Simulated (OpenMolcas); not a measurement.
# SiF4 (silicon tetrafluoride): UB3LYP/ANO-RCC-VDZP (DKH2, RICD fitting, scramble 0.25)

Wanted: the energy along one coordinate of SiF4 (silicon tetrafluoride). 

The results are computed with OpenMolcas 26.06.

3 further runs of the same task are left out: 1 that didn't finish, 2 set aside as unsound or not needed.

## (1) The structure to begin with

SiF4 has 5 atoms, charge 0, and is taken as a singlet. SMILES: `F[Si](F)(F)F`. The shape is that of a PBE0-D4/def2-TZVP optimisation.

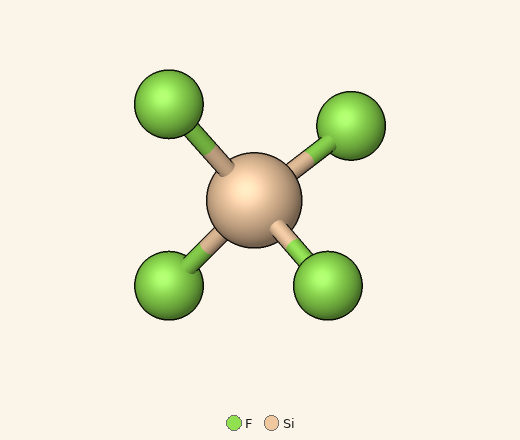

The structure, seen from a chosen angle (fluorine green, silicon light orange).

## (2) The energy along one coordinate at UB3LYP/ANO-RCC-VDZP (DKH2, RICD fitting, scramble 0.25)

point1.xyz reads:

```xyz
5
R = 4.685
F      0.429571    -2.375628     4.015107
Si     0.000000     0.000000     0.000000
F     -1.047100     1.144420     0.181750
F     -0.477230    -0.967810    -1.129040
F      1.381130     0.615320    -0.391170
```

mol.inp reads:

```
* F4Si Kohn-Sham DFT

&GATEWAY
 Coord=point1.xyz
 Basis=ANO-RCC-VDZP
 Group=NoSym
 RICD

&SEWARD

&SCF
 UHF
 KSDFT=B3LYP
 Scramble=0.25
 PrOrbitals=0
>>> ForEach K in (1, 2, 3, 4, 5, 6, 7, 8, 9)

&GATEWAY
 Coord=$CurrDir/point$K.xyz
 Basis=ANO-RCC-VDZP
 Group=NoSym
 RICD

&SEWARD

&SCF
 UHF
 KSDFT=B3LYP
 PrOrbitals=0
 FileOrb=$Project.UhfOrb
>>> EndDo
```

Launch:

```bash
$ export MOLCAS_MEM=1860
$ pymolcas mol.inp > mol.log
```

Output:

```text
--- Start Module: gateway ---
[...]
--- Stop Module: gateway /rc=_RC_ALL_IS_WELL_ ---
[...]
      Basis functions           74
[...]
       Convergence after  69 Iterations
[...]
::    Total KS-DFT energy                            -690.0317594639
[...]
       Convergence after   3 Iterations
[...]
::    Total KS-DFT energy                            -690.0317594639
[...]
--- Start Module: seward ---
[...]
--- Stop Module: seward /rc=_RC_ALL_IS_WELL_ ---
[...]
--- Start Module: scf ---
[...]
       Convergence after   9 Iterations
[...]
::    Total KS-DFT energy                            -690.2331960768
[...]
      Total spin, S                                    -0.0000000000
[...]
      Total electronic charge=   50.000000
      Total            charge=   -0.000000
[...]
      Dipole Moment (debye):
      Origin of the operator (angstrom)=   -0.0026    0.0144   -0.0244
                   X=  5.8214E-02               Y= -3.2187E-01               Z=  5.4395E-01           Total=  6.3472E-01
      Quadrupole Moment (debye*angstrom):
[...]
--- Stop Module: scf /rc=_RC_ALL_IS_WELL_ ---
[...]
```

It took 2.8 min on 1 thread of Intel Xeon Platinum 8259CL at 2.50GHz (Skylake/Cascade Lake), shared host; peak memory 0.087 GiB.

The scan, from its lowest point:

```
Si2–F1 (Å)  energy (kJ/mol)
     4.685            620.0
     3.748            597.6
     3.124            547.0
     2.655            445.7
     2.265            282.2
     1.952            122.5
     1.718             19.2
     1.562              0.0
     1.406             91.1
```

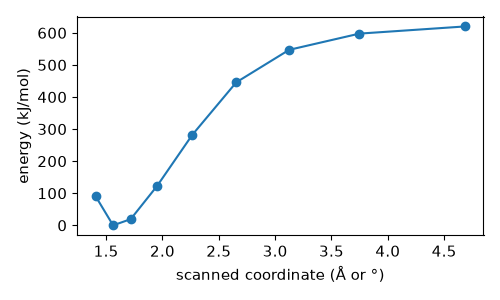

Energy along the scan.

## (3) What came out

Level: UB3LYP/ANO-RCC-VDZP (DKH2, RICD fitting, scramble 0.25).

| quantity | value |
| --- | --- |
| lowest energy of the scan | -690.26789 Eh |
